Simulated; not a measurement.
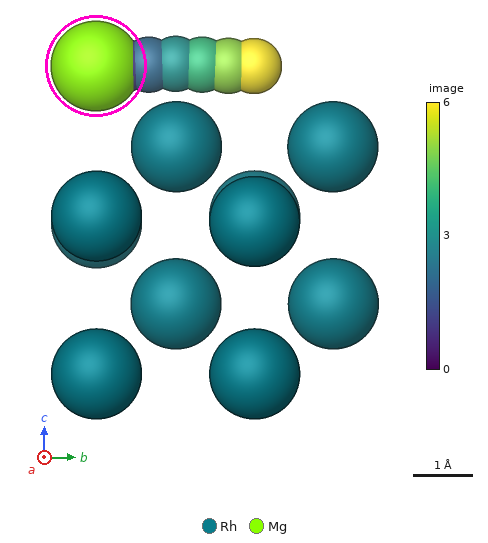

A nudged-elastic-band calculation for Mg on Rh(110) (17 atoms in the cell). Images are numbered from 0 (start) to 6 (end). The start is drawn whole; smaller spheres mark the moving atoms (Mg) in the later images, joined by lines and coloured by the number of the image. The picture is a spheres-only view of the simulation cell, with the vacuum cut short (origin moved), seen along the a axis. The moving atom is ringed, with any periodic copies.

The calculation used DFT PBE-D3(BJ), scalar-relativistic, plane waves, PAW.

Input
```yaml
crystal:
  lattice:
    - [7.6, 0.0, 0.0]
    - [0.0, 5.374012, 0.0]
    - [0.0, 0.0, 17.030509]
  atoms:
    - { symbol: Rh, position: [0.25, 0.25, 0.0587182] }
    - { symbol: Rh, position: [0.75, 0.25, 0.0587182] }
    - { symbol: Rh, position: [0.25, 0.75, 0.0587182] }
    - { symbol: Rh, position: [0.75, 0.75, 0.0587182] }
    - { symbol: Rh, position: [0.00022135, 0.00127449, 0.12856616] }
    - { symbol: Rh, position: [0.4997071, 0.00125647, 0.12864659] }
    - { symbol: Rh, position: [0.00014756, 0.49879836, 0.12864449] }
    - { symbol: Rh, position: [0.4997708, 0.49880971, 0.12848101] }
    - { symbol: Rh, position: [0.24984946, 0.24975338, 0.21079921] }
    - { symbol: Rh, position: [0.74984749, 0.24997894, 0.21629468] }
    - { symbol: Rh, position: [0.24988751, 0.75011246, 0.2161002] }
    - { symbol: Rh, position: [0.74985509, 0.75007409, 0.20942534] }
    - { symbol: Rh, position: [0.00255242, 0.00275374, 0.28531277] }
    - { symbol: Rh, position: [0.49713555, 0.00279243, 0.28533068] }
    - { symbol: Rh, position: [0.00289192, 0.49705162, 0.2853326] }
    - { symbol: Rh, position: [0.49686218, 0.49700279, 0.28520217] }
    - { symbol: Mg, position: [0.74970482, 0.74785432, 0.36580385] }
basis:
  ecutwfc: 420.0
kpoints:
  mp_grid: { grid: [2, 3, 1] }
hamiltonian:
  xc: pbe
  dispersion: d3bj
scf:
  occupations: { method: fermi_dirac, width: 0.05 }
  lower_state_search: "off"
neb:
  images: 5
  f_tol: 0.03
  initial_path: linear
  max_iterations: 32
  constraints: [{ sites: [0, 1, 2, 3] }]
  final_atoms:
    - { symbol: Rh, position: [0.25, 0.25, 0.0587182] }
    - { symbol: Rh, position: [0.75, 0.25, 0.0587182] }
    - { symbol: Rh, position: [0.25, 0.75, 0.0587182] }
    - { symbol: Rh, position: [0.75, 0.75, 0.0587182] }
    - { symbol: Rh, position: [0.00014756, -0.00120168, 0.12864449] }
    - { symbol: Rh, position: [0.4997708, -0.00119033, 0.12848101] }
    - { symbol: Rh, position: [0.00022135, 0.50127445, 0.12856616] }
    - { symbol: Rh, position: [0.4997071, 0.50125643, 0.12864659] }
    - { symbol: Rh, position: [0.24988751, 0.25011242, 0.2161002] }
    - { symbol: Rh, position: [0.74985509, 0.25007405, 0.20942534] }
    - { symbol: Rh, position: [0.24984946, 0.74975334, 0.21079921] }
    - { symbol: Rh, position: [0.74984749, 0.7499789, 0.21629468] }
    - { symbol: Rh, position: [0.00289192, -0.00294842, 0.2853326] }
    - { symbol: Rh, position: [0.49686218, -0.00299725, 0.28520217] }
    - { symbol: Rh, position: [0.00255242, 0.5027537, 0.28531277] }
    - { symbol: Rh, position: [0.49713555, 0.50279239, 0.28533068] }
    - { symbol: Mg, position: [0.74970482, 1.24785428, 0.36580385] }
  order_check: true
```

Command:
```bash
dft run input.yaml --threads 4 --pin off --max-ram 10240MiB --backend cpu --events-out ev --progress --plain --runs-dir out
```

### Describe the path and its energy.

The adsorbate starts on a hollow site and hops by a lattice vector of the surface; other mechanisms, such as exchange with a surface atom, weren't searched. The Mg atom travels furthest, 2.69 Å from end to end, on a straight line. At the highest image its nearest neighbour (Rh) is 2.51 Å away, against 2.66 Å at the start, and the surrounding atoms stand up to 0.13 Å off the mean of their end positions. The barrier is about 0.256 eV in both directions, with image 3 at the top; the ends have the same energy. The band converged in 5 iterations. The largest component of the band force went from 1.3 to 0.022 eV/Å. The climbing image converged on the top of the path. A check of its curvatures found one unstable direction (−0.64 eV/Å²), as a transition state must have.

Limits of the set-up: the k-point mesh may be coarse for a cell with partly filled bands; the periodic images lie only 5.4 Å apart, so the values are limited by the cell's size.

The run took 9.9 min on 4 threads of AMD EPYC 7B13 (Zen 3), on a shared host, peak memory 4.6 GiB.
